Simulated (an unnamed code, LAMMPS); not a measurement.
# Glassy 60SiO2-40Na2O (mol %) (195 atoms): where an added charge goes, part 3 of 4

Does an extra electron or hole in glassy 60SiO2-40Na2O (mol %) (195 atoms) stay spread out, or do the atoms trap it?

unnamed code; Kohn-Sham DFT, PBE, PAW (set soft_2), plane waves.

The cell: 39 Si, 52 Na and 104 O. The quench rate of 20 K/ps is many orders above laboratory rates. The starting topology of bonds comes from the classical model. The Brillouin zone is sampled at Γ only, in a cell whose shortest periodic width is 13 Å.

So far. Step 6 (An extra electron, atoms relaxed): The relaxation converged after 2 steps, 0.00382 eV below its start, with a largest force component of 0.048 eV/Å. Step 6 (An extra electron, atoms relaxed): An extra electron, atoms relaxed: the energy stands 9.09 eV above that of the reference. An odd electron should give 1 μB; this run ended with the carrier shared between both spins.

## (7) An extra electron, levels at the relaxed geometry

A single point at the new geometry gives levels and spin density.

The input, input.yaml:

```yaml
crystal:
  lattice:
    - [12.9957, 0.0, 0.0]
    - [0.0, 12.9957, 0.0]
    - [0.0, 0.0, 12.9957]
  atoms:
    - { symbol: Si, position: [0.14076, 0.3783, 0.90802] }
    - { symbol: Si, position: [0.78555, 0.71409, 0.14664] }
    - { symbol: Si, position: [0.35371, 0.37021, 0.4475] }
    - { symbol: Si, position: [0.43015, 0.89066, 0.15626] }
    - { symbol: Si, position: [0.58085, 0.25015, 0.02665] }
    - { symbol: Si, position: [0.37514, 0.94934, 0.76959] }
    [... 183 atom lines left out ...]
    - { symbol: O, position: [0.60598, 0.17247, 0.56804] }
    - { symbol: O, position: [0.22989, 0.94913, 0.33812] }
    - { symbol: O, position: [0.93347, 0.44176, 0.11659] }
    - { symbol: O, position: [0.46027, 0.44783, 0.24974] }
    - { symbol: O, position: [0.35161, 0.26038, 0.50508] }
    - { symbol: O, position: [0.2776, 0.4678, 0.4731] }
total_charge: -1
kpoints:
  mp_grid: { grid: [1, 1, 1] }
hamiltonian:
  xc: pbe
scf:
  occupations: { method: fermi_dirac, width: 0.01 }
  lower_state_search: "off"
output:
  forces: true
  stress: true
  populations: true
  dos:
    method: { smearing: { sigma: 0.15 } }
    de: 0.1
    projected: { site_lists: { Na: [Na], O: [O], Si: [Si] } }
  eigenvalues: true
  write_density: true
  write_potential: true
  volumetric_format: npy
magnetization:
  spin_polarized: true
  initial_magnetization: 1
```

The run is started by

```console
$ dft run input.yaml --threads 8 --pin off --max-ram 15872MiB --backend cpu --events-out ev --progress --plain --runs-dir out
```

Numbers of over 12 decimals in the logs are rounded to 6 here.

The program printed:

```text
[...]
Crystal: 195 atoms, lattice volume = 2194.821 Å³
Basis set: ecut = 420 eV, 42931 PW (Γ), exchange–correlation on 180×180×180 points (8 copies of the dense FFT grid, shifted against one another)
Bands: 820, of which v1, the nominal top of the filled ones, is band 625 counted from 1 (624 counted from 0)
Symmetry: 1 space group operations
[...]
k-points: 1
[...]
Starting moments: Σ|m| = 1 μB on 195 of 195 sites
[...]
SCF iter   1: F=—  HF=-161372.951280 eV  |F-HF|=—  |Δ(HF+E_count)|=         —  Δρ=4.99e-2 (↑4.93e-2 ↓4.99e-2)  dr2=2.54e2  dr2_m=6.15e-3  M=1.000 μB ∫|m|=1.003 μB  β_m=1.00  ethr=3.10e-3  ⟨swp⟩=6.5  Hψ=6644  notcnv=0  defer=48
[...]
SCF iter  18: F=-161277.113576 eV  HF=-161277.113576 eV  |F-HF|=3.03e-9  |Δ(HF+E_count)|=   1.32e-8  Δρ=3.89e-7 (↑3.60e-7 ↓3.89e-7)  dr2=1.04e-8  dr2_m=1.98e-10  M=0.000 μB ∫|m|=0.000 μB  ethr=3.28e-12  ⟨swp⟩=5.0  Hψ=8112  notcnv=0
[...]
SCF 1 converged in 18 iterations: F = -161277.113576 eV  dr2 = 1.04e-8
[...]
SCF converged after 18 iterations
Magnetization: 0.0004 μB (624.5002 up, 624.4998 down)
Absolute magnetization: 0.0005 μB (∫|ρ↑−ρ↓|, with the PAW one-centre terms)
[...]
Per-site moments (μB) at R_I (Å): [(4.7465464409394796e-7, 0.663112), (3.1771605405332077e-7, 0.650575), (3.265408876500407e-7, 0.663516), (3.687684709894449e-7, 0.654844), (4.425874509749025e-7, 0.650350), [...]
Free energy (F): -161277.113576 eV
[...]
Internal energy: -161277.099713 eV  (E = F + TS)
E sigma→0 (E₀):  -161277.106644 eV
Entropy (-TS):   -0.013863 eV (-0.071 meV/atom)
Fermi energy:    9.092496 eV
[...]
--- Forces (eV/Å), atoms counted from 1 ---
  atom   1  Si     0.01475150    -0.02517428    -0.04101085
  atom   2  Si    -0.02208833     0.01099865     0.00217020
  atom   3  Si     0.02746515     0.01476878     0.01060125
  atom   4  Si     0.00607068    -0.01435689    -0.01834408
  atom   5  Si    -0.01292538    -0.01359894    -0.03473614
  atom   6  Si     0.00893047    -0.01179545     0.00229905
  atom   7  Si    -0.01186273     0.00952782     0.00969416
  atom   8  Si    -0.01068337    -0.00153259    -0.01607428
  atom   9  Si    -0.00152685     0.02713720     0.00022584
  atom  10  Si    -0.01893744    -0.02461966     0.01910826
  atom  11  Si    -0.02533735     0.01054984    -0.02230748
  atom  12  Si    -0.00493362     0.00504545    -0.02401047
  atom  13  Si    -0.02862630    -0.04931592    -0.01029204
  atom  14  Si    -0.01004696     0.01474282    -0.01080188
[...]
atom 194  O     -0.00976542    -0.01719463     0.00088506
  atom 195  O     -0.01056754     0.00158005    -0.01271887
  max |Σ_I F_I| component: 1.13e-4 eV/Å
--- Stress (GPa, compression-positive) ---
        9.381048       0.497030      -1.233925
        0.497030       7.514534      -0.322077
       -1.233925      -0.322076       8.759317
  P = ⅓ Tr σ = 8.5516 GPa (85.516 kbar)
--- Band table (eV) ---
[...]
--- Löwdin populations: 195 sites ---
  site symbol       q [e]    m [muB]
     0     Si      2.3053     0.0000
     1     Si      2.3630     0.0000
     2     Si      2.4319     0.0000
[...]
194      O      6.8150     0.0000
  spilling = 0.008660 (of n_electrons = 1249.000000)
```

The job ended after 2.5 min (8 threads of Arm Neoverse V2, shared host; peak memory 7.6 GiB; 20 min of CPU time).

An extra electron, levels at the relaxed geometry: the energy stands 9.09 eV above that of the reference. An odd electron should give 1 μB; this run ended with the carrier shared between both spins.

The levels nearest the highest filled one (over half full), pooled over k-points and spins:

```csv
level less the highest filled one (eV),occupation
-3.41,1
-3.41,1
0,0.5
0,0.5
1.26,0
1.26,0
1.29,0
1.29,0
```

## (8) Neutral at the geometry of the electron

The neutral cell at the new geometry gives the energy of that geometry without the charge.

The input, input.yaml:

```yaml
crystal:
  lattice:
    - [12.9957, 0.0, 0.0]
    - [0.0, 12.9957, 0.0]
    - [0.0, 0.0, 12.9957]
  atoms:
    [... the 195 atom lines of step 7 ...]
kpoints:
  mp_grid: { grid: [1, 1, 1] }
hamiltonian:
  xc: pbe
scf:
  occupations: { method: fermi_dirac, width: 0.025 }
output:
  forces: true
  stress: true
  populations: true
  dos:
    method: { smearing: { sigma: 0.15 } }
    de: 0.1
    projected: { site_lists: { Na: [Na], O: [O], Si: [Si] } }
  eigenvalues: true
```

The program printed:

```text
[...]
Crystal: 195 atoms, lattice volume = 2194.821 Å³
Basis set: ecut = 420 eV, 42931 PW (Γ), exchange–correlation on 180×180×180 points (8 copies of the dense FFT grid, shifted against one another)
Bands: 819, of which v1, the nominal top of the filled ones, is band 624 counted from 1 (623 counted from 0)
Symmetry: 1 space group operations
[...]
k-points: 1
[...]
SCF iter   1: F=—  HF=-161286.268663 eV  |F-HF|=—  |Δ(HF+E_count)|=         —  Δρ=2.21e-3  dr2=1.73e-1  ethr=1.77e-3  ⟨swp⟩=6.0  Hψ=3386  notcnv=0  defer=49
[...]
SCF iter   9: F=—  HF=-161286.200942 eV  |F-HF|=—  |Δ(HF+E_count)|=   2.75e-7  Δρ=2.41e-6  dr2=1.02e-7  ethr=4.38e-11  ⟨swp⟩=2.0  Hψ=1035  notcnv=0  defer=188
SCF iter  10: F=-161286.200942 eV  HF=-161286.200942 eV  |F-HF|=7.60e-9  |Δ(HF+E_count)|=   2.08e-8  Δρ=5.84e-7  dr2=7.72e-9  ethr=8.01e-12  ⟨swp⟩=11.0  Hψ=3824  notcnv=0
SCF 1 converged in 10 iterations: F = -161286.200942 eV  dr2 = 7.72e-9
[...]
SCF converged after 10 iterations
Free energy (F): -161286.200942 eV
[...]
Internal energy: -161286.200942 eV  (E = F + TS)
E sigma→0 (E₀):  -161286.200942 eV
Fermi energy:    7.411336 eV
[...]
Σ components = -161286.200942   (vs F -161286.200942, Δ=0.00e0)
--- Forces (eV/Å), atoms counted from 1 ---
  atom   1  Si    -0.02045471     0.01627445     0.02386563
  atom   2  Si     0.00673208    -0.00510199     0.00184398
  atom   3  Si    -0.02559476    -0.00644677    -0.00455353
  atom   4  Si     0.00336646     0.00650901     0.01920009
[...]
atom 195  O      0.01772600    -0.00581099    -0.00032437
  max |Σ_I F_I| component: 7.94e-5 eV/Å
--- Stress (GPa, compression-positive) ---
        9.255336       0.501324      -1.264802
        0.501324       7.370524      -0.337041
       -1.264801      -0.337040       8.630810
  P = ⅓ Tr σ = 8.4189 GPa (84.189 kbar)
--- Band table (eV) ---
[...]
--- Löwdin populations: 195 sites ---
  site symbol       q [e]
     0     Si      2.2999
     1     Si      2.3591
     2     Si      2.4290
[...]
194      O      6.8131
  spilling = 0.008640 (of n_electrons = 1248.000000)
```

Wall time 51 s (8 threads); peak memory 4.1 GiB; 6.5 min of CPU time.

Neutral at the geometry of the electron: the energy stands 9.7e-4 eV above that of the reference.

## (9) An extra hole, atoms held

The electron count changes by one with the atoms held: a vertical process, on a uniform background, with spin and a narrow Fermi–Dirac smearing. Its energy against the neutral cell hangs on the program's zero of potential.

Changes to input.yaml since step 8:

```diff
@@ -6,3 +6,4 @@
   atoms:
-    [... the 195 atom lines of step 7 ...]
+    [... the 195 atom lines of step 4 ...]
+total_charge: 1
 kpoints:
@@ -12,3 +13,4 @@
 scf:
-  occupations: { method: fermi_dirac, width: 0.025 }
+  occupations: { method: fermi_dirac, width: 0.01 }
+  lower_state_search: "off"
 output:
@@ -22 +24,7 @@
   eigenvalues: true
+  write_density: true
+  write_potential: true
+  volumetric_format: npy
+magnetization:
+  spin_polarized: true
+  initial_magnetization: 1
```

The program printed:

```text
[...]
Crystal: 195 atoms, lattice volume = 2194.821 Å³
Basis set: ecut = 420 eV, 42931 PW (Γ), exchange–correlation on 180×180×180 points (8 copies of the dense FFT grid, shifted against one another)
Bands: 819, of which v1, the nominal top of the filled ones, is band 624 counted from 1 (623 counted from 0)
Symmetry: 1 space group operations
[...]
k-points: 1
[...]
Starting moments: Σ|m| = 1 μB on 195 of 195 sites
[...]
SCF iter   1: F=—  HF=-161393.065221 eV  |F-HF|=—  |Δ(HF+E_count)|=         —  Δρ=5.24e-2 (↑5.10e-2 ↓5.24e-2)  dr2=2.71e2  dr2_m=5.81e-1  M=1.000 μB ∫|m|=1.058 μB  β_m=1.00  ethr=3.10e-3  ⟨swp⟩=6.0  Hψ=6636  notcnv=0  defer=46
[...]
SCF iter   4: F=—  HF=-161301.857208 eV  |F-HF|=—  |Δ(HF+E_count)|=    1.56e1  Δρ=1.37e-2 (↑1.10e-2 ↓1.37e-2)  dr2=3.30e1  dr2_m=1.47e-1  M=1.000 μB ∫|m|=1.050 μB  β_m=0.30  ethr=3.10e-3  ⟨swp⟩=3.0  Hψ=2434  notcnv=0  defer=374
[...]
SCF iter  15: F=—  HF=-161291.589595 eV  |F-HF|=—  |Δ(HF+E_count)|=   6.05e-2  Δρ=2.92e-3 (↑1.69e-3 ↓2.92e-3)  dr2=1.22e0  dr2_m=2.19e-2  M=0.937 μB ∫|m|=1.005 μB  β_m=0.30  ethr=1.65e-4  ⟨swp⟩=2.0  Hψ=1590  notcnv=0  defer=374
[...]
spin-set hold released at iteration 15 (site moments' squared step at or under half its running peak, from the soft ceiling on): the magnetisation degrees of freedom join the quasi-Newton model from the next iteration; the mixer history was flushed
SCF iter  16: F=—  HF=-161291.599085 eV  |F-HF|=—  |Δ(HF+E_count)|=   9.49e-3  Δρ=6.84e-3 (↑1.29e-3 ↓6.84e-3)  dr2=1.91e0  dr2_m=2.01e-1  M=0.726 μB ∫|m|=0.865 μB  β_m=0.14  ethr=9.80e-5  ⟨swp⟩=2.0  Hψ=1273  notcnv=0  defer=374
[...]
SCF iter  19: F=—  HF=-161291.542717 eV  |F-HF|=—  |Δ(HF+E_count)|=   1.50e-3  Δρ=3.98e-3 (↑9.98e-4 ↓3.98e-3)  dr2=5.78e-1  dr2_m=9.75e-2  M=0.993 μB ∫|m|=1.079 μB  β_m=0.04  ethr=3.55e-5  ⟨swp⟩=1.0  Hψ=1264  notcnv=0  defer=374
[...]
SCF iter  49: F=-161291.504150 eV  HF=-161291.504150 eV  |F-HF|=3.35e-8  |Δ(HF+E_count)|=   1.31e-9  Δρ=1.04e-6 (↑1.26e-7 ↓1.04e-6)  dr2=4.00e-8  dr2_m=6.25e-9  M=0.992 μB ∫|m|=1.092 μB  β_m=0.28  ethr=2.30e-12  ⟨swp⟩=4.0  Hψ=6763  notcnv=0
SCF iter  50: F=-161291.504150 eV  HF=-161291.504150 eV  |F-HF|=4.83e-9  |Δ(HF+E_count)|=  2.62e-10  Δρ=4.27e-7 (↑9.09e-8 ↓4.27e-7)  dr2=6.66e-9  dr2_m=1.11e-9  M=0.992 μB ∫|m|=1.092 μB  ethr=2.30e-12  ⟨swp⟩=4.0  Hψ=5966  notcnv=0
SCF 1 converged in 50 iterations: F = -161291.504150 eV  dr2 = 6.66e-9
[...]
SCF converged after 50 iterations
Magnetization: 0.9921 μB (623.9961 up, 623.0039 down)
Absolute magnetization: 1.0937 μB (∫|ρ↑−ρ↓|, with the PAW one-centre terms)
[...]
Per-site moments (μB) at R_I (Å): [(-2.8694295962050725e-5, 0.662973), (-6.181879979225662e-5, 0.650469), (-8.189324210024149e-5, 0.663628), (5.998075928631751e-7, 0.654816), (-3.7614342990902887e-6, 0.650267), [...]
Free energy (F): -161291.504150 eV
[...]
Internal energy: -161291.488229 eV  (E = F + TS)
E sigma→0 (E₀):  -161291.496190 eV
Entropy (-TS):   -0.015922 eV (-0.082 meV/atom)
Fermi energy:    5.134190 eV
[...]
Σ components = -161291.504150   (vs F -161291.504150, Δ=0.00e0)
--- Forces (eV/Å), atoms counted from 1 ---
  atom   1  Si     0.01672213     0.25173134     0.06938251
  atom   2  Si    -0.09473066    -0.25088607    -0.02318629
  atom   3  Si     0.28434202     0.04577125    -0.10598972
  atom   4  Si     0.02393129    -0.07450609    -0.05251168
[...]
atom 195  O     -0.19015450    -0.06996566     0.06625677
  max |Σ_I F_I| component: 1.03e-4 eV/Å
--- Stress (GPa, compression-positive) ---
        9.620122       0.467144      -1.296572
        0.467144       7.743133      -0.292543
       -1.296571      -0.292541       9.068203
  P = ⅓ Tr σ = 8.8105 GPa (88.105 kbar)
--- Band table (eV) ---
[...]
--- Löwdin populations: 195 sites ---
  site symbol       q [e]    m [muB]
     0     Si      2.2983    -0.0003
     1     Si      2.3570    -0.0009
     2     Si      2.4275    -0.0006
[...]
194      O      6.8086     0.0061
  spilling = 0.008586 (of n_electrons = 1247.000000)
```

Wall time 4.2 min (8 threads); peak memory 7.5 GiB.

An extra hole, atoms held: the energy stands 5.30 eV below that of the reference, with a moment of 0.99 μB.

The levels nearest the highest filled one (over half full), pooled over k-points and spins:

```csv
level less the highest filled one (eV),occupation
-0.0376,0.989
-0.0355,0.987
-0.0273,0.97
0,0.68
0.0124,0.379
4.01,0
4.01,0
5.27,0
```

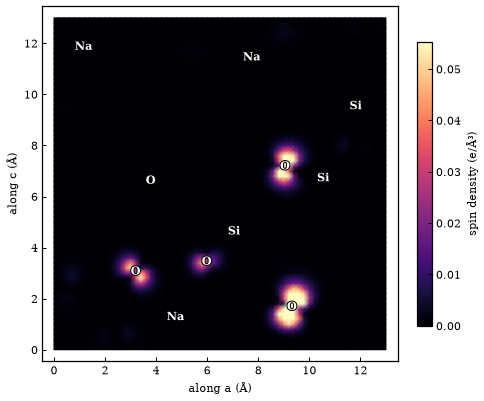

Spin density in the ac plane at fractional y = 0.222, with atoms of Si and Na and O within 0.2 Å of it. The map starts off the cell's origin, so that atoms lie inside it.

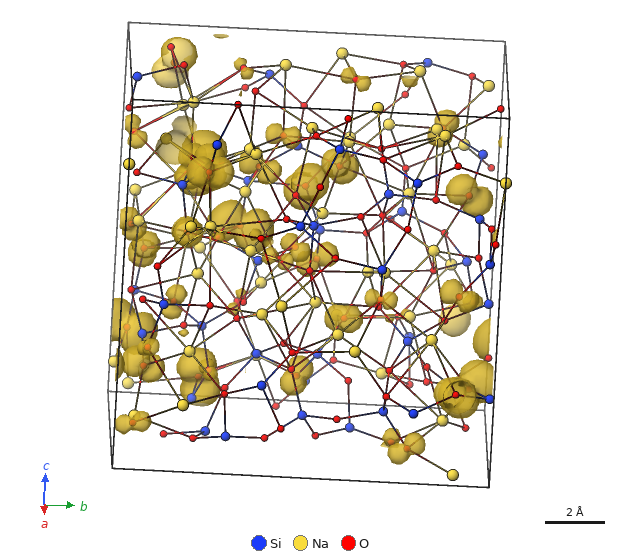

Surface of spin density = 0.0053 e/Å³, which holds about 70 % of the integral of its size. Bonds to atoms that aren't drawn are left out.

(Continued in part 4 of 4.)

[Logs are printed without paths, hosts, clocks, repeated set-up lines and the standing remarks that a program may print on its own settings, such as how far it seeks lower states.]

[Hosts, paths, dates, database ids (printed as entryN), source tags and the programs' standing remarks are cut or masked in the printed files.]
